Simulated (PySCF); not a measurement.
C$_{2}$H$_{12}$BPSi$_{2}$: spin–spin coupling calculation

- system: C$_{2}$H$_{12}$BPSi$_{2}$, SMILES CB(C[SiH3])P[SiH3]
- method: B97-2/6-31G indirect spin-spin coupling, non-relativistic, gas phase (PySCF 2.14.0)

The geometry comes from this level: GFN2-xTB. Figures and captions count atoms from 1; the log counts them from 0 in places.

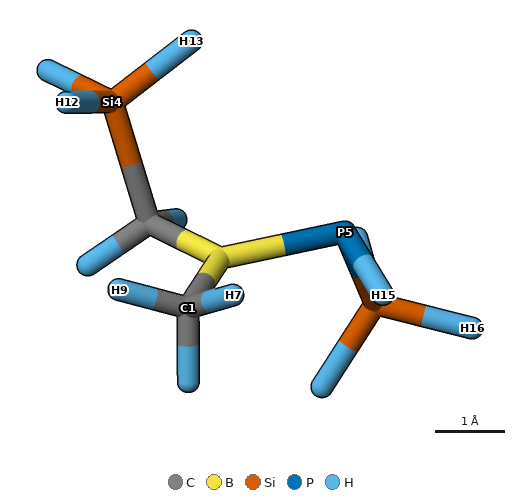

Fig. 1: The structure (stick view, seen at a tilt; atoms are numbered from 1 in the order of the input).

Input file:
```
{"job": {"kind": "j", "xc": "B97-2", "basis": "6-31G"}, "charge": 0, "multiplicity": 1}
C     -0.091433    -0.933414    -2.305499
B      0.030890    -0.321136    -0.853721
C     -0.931396     0.815112    -0.391028
Si    -2.512921     0.045049     0.360946
P      1.243329    -1.050638     0.383122
Si     2.531402     0.686301     0.890502
H      0.169625    -1.990681    -2.345593
H      0.600185    -0.422982    -2.978659
H     -1.086054    -0.814237    -2.732922
H     -0.502571     1.458250     0.379975
H     -1.246202     1.458857    -1.213791
H     -3.229353    -0.721615    -0.662080
H     -2.174666    -0.826979     1.485502
H     -3.367895     1.143932     0.823476
H      2.105072    -1.688975    -0.490102
H      3.840303     0.145299     1.252620
H      2.713617     1.677500    -0.178141
H      1.899309     1.346675     2.034214
```

The first line tells a small driver script what to run in PySCF; the rest is the geometry in Å.

Run as:
```bash
OMP_NUM_THREADS=1 python <driver script> task.json out
```

Output:
```
coarse grid: 15576 points
cycle   1  E = -1028.4895561958  dE =  2.289e-01  |g| = 4.423e-01  |ddm| = 3.634e+00
cycle   2  E = -1028.4726497721  dE =  1.691e-02  |g| = 4.976e-01  |ddm| = 1.102e+00
cycle   3  E = -1028.5462282865  dE = -7.358e-02  |g| = 3.889e-02  |ddm| = 6.479e-01
cycle   4  E = -1028.5466903196  dE = -4.620e-04  |g| = 1.764e-02  |ddm| = 1.007e-01
cycle   5  E = -1028.5467995912  dE = -1.093e-04  |g| = 1.875e-03  |ddm| = 2.834e-02
cycle   6  E = -1028.5468009386  dE = -1.347e-06  |g| = 4.898e-04  |ddm| = 4.849e-03
final grid: 133872 points
cycle   7  E = -1028.4718916036  dE = -1.662e-05  |g| = 3.525e-03  |ddm| = 2.306e-02
cycle   8  E = -1028.4718893836  dE =  2.220e-06  |g| = 4.369e-03  |ddm| = 1.186e-02
cycle   9  E = -1028.4718959470  dE = -6.563e-06  |g| = 2.214e-04  |ddm| = 7.147e-03
cycle  10  E = -1028.4718959643  dE = -1.736e-08  |g| = 8.476e-05  |ddm| = 5.451e-04
cycle  11  E = -1028.4718959664  dE = -2.022e-09  |g| = 2.596e-05  |ddm| = 1.465e-04
cycle  12  E = -1028.4718959666  dE = -2.030e-10  |g| = 3.530e-06  |ddm| = 3.740e-05
```

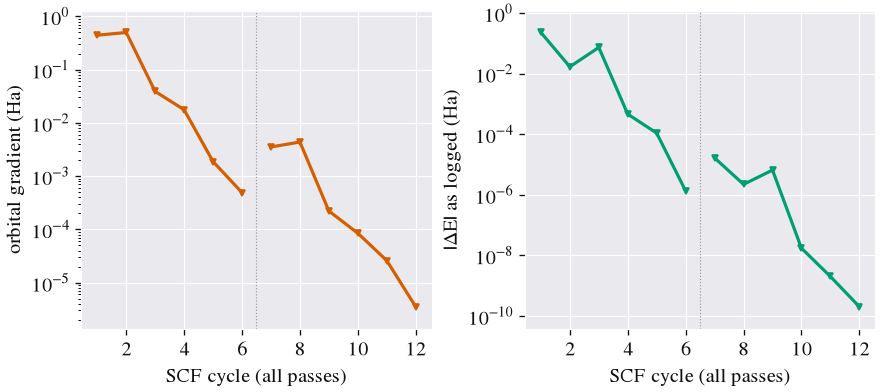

Fig. 2: Convergence of the self-consistent field: orbital gradient and size of the energy change against the SCF cycle. The dotted line marks the change from a coarse to the final integration grid. The first 6 cycles use a coarse grid, the final grid takes over at cycle 7, and the field converges after 12 cycles in all.

```
converged SCF energy = -1028.4718959666

Indirect spin-spin couplings (Hz)
  i      j    bonds     total        FC       PSO       DSO        SD
  0 C    1 B    1     62.749    63.751    -1.466     0.242     0.221
  0 C    2 C    2      2.064     2.190    -0.150     0.023         -
  0 C    3 Si   3     -0.360    -0.340    -0.031     0.002     0.009
  0 C    4 P    2     -1.238    -0.047    -1.003     0.013    -0.202
  0 C    5 Si   3     -1.319    -1.302    -0.074     0.020     0.037
  0 C    6 H    1    128.832   126.688     1.423     0.720         -
  0 C    7 H    1    125.174   122.909     1.539     0.726         -
  0 C    8 H    1    131.001   128.891     1.389     0.721         -
  0 C    9 H    3      5.469     5.631     0.116    -0.278         -
  0 C   10 H    3      3.018     2.943    -0.033     0.107         -
  0 C   11 H    4      0.582     0.464    -0.012     0.131         -
  0 C   13 H    4     -0.368    -0.202     0.066    -0.233         -
  0 C   14 H    3      4.709     4.561    -0.047     0.195         -
  0 C   15 H    4      0.250     0.382     0.047    -0.178         -
  0 C   16 H    4     -0.280    -0.320     0.026     0.014         -
  1 B    2 C    1     60.840    62.359    -1.944     0.289     0.136
  1 B    3 Si   2      0.983     1.133    -0.089    -0.035    -0.026
  1 B    4 P    1     56.291    66.340   -11.156     0.294     0.813
  1 B    5 Si   2     -1.386    -1.386    -0.055    -0.018     0.073
  1 B    6 H    2     -4.451    -4.193    -0.266    -0.076     0.084
  1 B    7 H    2     -1.914    -2.105     0.012    -0.008     0.187
  1 B    8 H    2     -3.979    -3.674    -0.287    -0.083     0.064
  1 B    9 H    2     -5.302    -4.934    -0.442     0.011     0.064
  1 B   10 H    2     -3.439    -3.086    -0.387    -0.026     0.059
  1 B   11 H    3      0.313     0.196     0.000     0.115     0.003
  1 B   12 H    3      0.588     0.415     0.009     0.150     0.014
  1 B   13 H    3      5.924     6.212     0.097    -0.394     0.009
  1 B   14 H    2     -4.373    -3.816    -0.579     0.044    -0.022
  1 B   15 H    3      5.247     5.603     0.006    -0.366     0.004
  1 B   16 H    3      3.255     3.061    -0.038     0.225     0.008
  1 B   17 H    3     -0.873    -0.676    -0.110    -0.068    -0.019
  2 C    3 Si   1    -40.810   -40.810     1.148    -0.085    -1.063
  2 C    4 P    2     22.775    23.535    -0.678     0.042    -0.124
  2 C    5 Si   3     -0.758    -0.797     0.037    -0.016     0.019
  2 C    6 H    3      4.798     4.948     0.105    -0.254         -
  2 C    7 H    3     -0.015     0.021     0.037    -0.073         -
  2 C    8 H    3      4.032     3.949    -0.066     0.149         -
  2 C    9 H    1    129.122   126.563     1.538     1.020         -
  2 C   10 H    1    134.422   131.975     1.471     0.975         -
  2 C   11 H    2      1.179     1.282     0.054    -0.157         -
  2 C   12 H    2      1.465     1.565     0.058    -0.158         -
  2 C   13 H    2     -1.180    -1.051     0.009    -0.138         -
  2 C   14 H    3      7.487     7.752     0.029    -0.294         -
  2 C   17 H    4      0.356     0.275    -0.047     0.127         -
  3 Si   4 P    3    -17.407   -17.194    -0.195    -0.005    -0.013
  3 Si   5 Si   4      2.081     2.078     0.022    -0.012    -0.006
  3 Si   6 H    4     -0.595    -0.642    -0.065     0.081     0.031
  3 Si   7 H    4     -1.997    -2.063    -0.102     0.160     0.008
  3 Si   8 H    4     -0.383    -0.355    -0.000    -0.076     0.048
  3 Si   9 H    2      9.387     9.304     0.137     0.055    -0.109
  3 Si  10 H    2      9.183     9.073     0.135     0.079    -0.105
  3 Si  11 H    1   -191.853  -192.199     0.987    -0.246    -0.395
  3 Si  12 H    1   -201.636  -201.986     1.018    -0.252    -0.416
  3 Si  13 H    1   -191.383  -191.772     1.012    -0.230    -0.392
  3 Si  15 H    5     -0.430    -0.529    -0.047     0.146     0.001
  4 P    5 Si   1      7.312     7.809     6.411    -0.076    -6.833
  4 P    6 H    3     12.837    13.520    -0.558     0.150    -0.275
  4 P    7 H    3      9.353    10.137    -0.596    -0.136    -0.052
  4 P    8 H    3      5.915     6.378    -0.113    -0.391     0.042
  4 P    9 H    3      3.647     3.872    -0.224     0.213    -0.214
  4 P   10 H    3     29.071    29.487    -0.079    -0.395     0.058
  4 P   11 H    4      0.187     0.139     0.177    -0.149     0.020
  4 P   12 H    4      6.548     6.094     0.122     0.280     0.051
  4 P   13 H    4      4.034     4.180     0.175    -0.303    -0.018
  4 P   14 H    1    225.427   218.432     5.211     0.825     0.959
  4 P   15 H    2     12.910    13.151     0.073    -0.208    -0.106
  4 P   16 H    2     -6.014    -5.698     0.196    -0.347    -0.165
  4 P   17 H    2     35.862    35.637     0.414    -0.177    -0.011
  5 Si   6 H    4     -1.023    -1.063    -0.073     0.126    -0.014
  5 Si   7 H    4     -2.402    -2.415    -0.020     0.015     0.019
  5 Si   8 H    4      0.476     0.393    -0.085     0.158     0.010
  5 Si   9 H    4     -1.163    -1.015     0.001    -0.215     0.066
  5 Si  10 H    4      0.220     0.170    -0.057     0.072     0.036
  5 Si  13 H    5     -0.863    -0.923    -0.033     0.080     0.012
  5 Si  14 H    2      3.524     3.413     0.072     0.052    -0.011
  5 Si  15 H    1   -198.521  -198.739     0.892    -0.251    -0.424
  5 Si  16 H    1   -197.839  -197.995     0.837    -0.261    -0.420
  5 Si  17 H    1   -200.121  -200.302     0.867    -0.266    -0.421
  6 H    7 H    2    -19.489   -18.451     1.138    -2.176         -
  6 H    8 H    2    -13.728   -12.455     1.058    -2.331         -
  6 H    9 H    4     -1.245    -0.410     0.562    -1.397         -
  6 H   10 H    4      0.473     1.178     0.516    -1.221         -
  6 H   12 H    5     -0.269    -0.096     0.085    -0.259         -
  6 H   14 H    4      1.218     0.070    -0.479     1.626         -
  6 H   16 H    5     -0.360    -0.100     0.176    -0.436         -
  6 H   17 H    5     -0.645     0.054     0.223    -0.921         -
  7 H    8 H    2    -18.890   -17.777     1.101    -2.214         -
  7 H    9 H    4      0.647     1.126     0.347    -0.826         -
  7 H   10 H    4      0.239     0.058    -0.090     0.271         -
  7 H   12 H    5     -0.650    -0.030     0.349    -0.970         -
  7 H   13 H    5      0.163     0.815     0.280    -0.932         -
  7 H   14 H    4      0.306    -0.189    -0.132     0.626         -
  7 H   15 H    5     -0.243     0.157     0.047    -0.447         -
  7 H   16 H    5      0.436    -0.001    -0.179     0.615         -
  7 H   17 H    5     -0.720    -0.157     0.135    -0.698         -
  8 H    9 H    4     -0.163     0.545     0.510    -1.218         -
  8 H   10 H    4      0.903     0.208    -0.430     1.126         -
  8 H   11 H    5      1.547     0.475    -0.461     1.533         -
  8 H   12 H    5     -0.355     0.070     0.079    -0.504         -
  8 H   13 H    5     -0.587    -0.023     0.065    -0.629         -
  8 H   14 H    4      0.759     1.303     0.420    -0.964         -
  8 H   15 H    5     -0.619     0.056     0.256    -0.932         -
  8 H   17 H    5     -0.530     0.004     0.252    -0.787         -
  9 H   10 H    2    -13.445   -12.831     1.022    -1.636         -
  9 H   11 H    3      8.709    10.421     0.462    -2.175         -
  9 H   12 H    3      1.385     1.571     0.044    -0.230         -
  9 H   13 H    3      3.756     3.754    -0.027     0.029         -
  9 H   14 H    4     -1.281    -0.145     0.235    -1.370         -
  9 H   15 H    5     -0.609     0.327     0.028    -0.965         -
  9 H   16 H    5      0.935     0.227    -0.331     1.039         -
  9 H   17 H    5      1.662     0.341    -0.531     1.852         -
 10 H   11 H    3      1.985     2.164     0.026    -0.205         -
 10 H   12 H    3      8.756    10.510     0.475    -2.229         -
 10 H   13 H    3      2.867     3.013     0.016    -0.163         -
 10 H   14 H    4      2.183     2.967     0.347    -1.130         -
 10 H   15 H    5     -0.627     0.186     0.211    -1.024         -
 10 H   16 H    5      0.171    -0.068    -0.026     0.266         -
 10 H   17 H    5     -0.174     0.016     0.163    -0.352         -
 11 H   12 H    2     -3.081    -1.301     0.095    -1.875         -
 11 H   13 H    2     -3.653    -1.874     0.117    -1.897         -
 11 H   14 H    5     -0.416     0.069     0.167    -0.652         -
 11 H   15 H    6     -0.544     0.068     0.158    -0.769         -
 11 H   16 H    6     -0.362     0.037     0.177    -0.577         -
 11 H   17 H    6     -0.408     0.076     0.140    -0.624         -
 12 H   13 H    2     -2.772    -0.955     0.117    -1.935         -
 12 H   14 H    5     -0.386     0.301     0.131    -0.818         -
 12 H   15 H    6     -0.455    -0.039     0.091    -0.507         -
 12 H   16 H    6     -0.281     0.090     0.135    -0.507         -
 12 H   17 H    6      0.297    -0.026    -0.059     0.382         -
 13 H   14 H    5     -1.090    -0.181     0.227    -1.137         -
 13 H   15 H    6     -0.569     0.006     0.130    -0.705         -
 13 H   16 H    6     -0.190     0.064     0.116    -0.370         -
 14 H   15 H    3      3.233     2.973    -0.111     0.372         -
 14 H   16 H    3     -0.302     0.091     0.005    -0.398         -
 14 H   17 H    3     12.326    14.213     0.219    -2.105         -
 15 H   16 H    2     -2.564    -0.899     0.144    -1.809         -
 15 H   17 H    2     -7.406    -5.567     0.179    -2.018         -
 16 H   17 H    2     -1.552     0.057     0.130    -1.739         -
```

Key numbers:

| quantity | value |
| --- | --- |
| outcome | converged |
| total energy | −1028.471896 hartree |
| HOMO | −6.60 eV |
| LUMO | −0.72 eV |
| dipole moment | 1.69 D |
| hardware | 1 CPU thread, shared host |
| wall time | 20 s |
| peak memory | 0.66 GiB |

Notes:

Settings chosen away from the usual ones: B97-2/6-31G.

Hardware: one thread of Arm Neoverse V1. The machine was shared with other jobs.
